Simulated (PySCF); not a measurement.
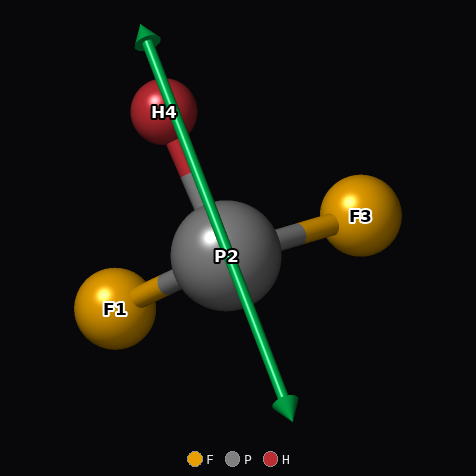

The double arrow shows the direction of the transition dipole to excited singlet state 3 (its length means nothing). Geometry: a frame of a GFN2-xTB molecular-dynamics simulation, not a minimum. Method: TDDFT PBE0/def2-SVPD, vertical, gas phase, core orbitals frozen in the response (PySCF 2.14.0).

**Give its energy, strength and character.**

8.36 eV (148 nm), oscillator strength 0.13, mainly HOMO → LUMO+2 (weight 0.99); transition dipole 2.02 D.

Timing: the TDDFT PBE0/def2-SVPD run behind this (4 atoms in its input) needed 1.7 s of wall time on one thread of Arm Neoverse V1, with a peak memory of 0.33 GiB. The host was shared with other jobs, which can slow a run.
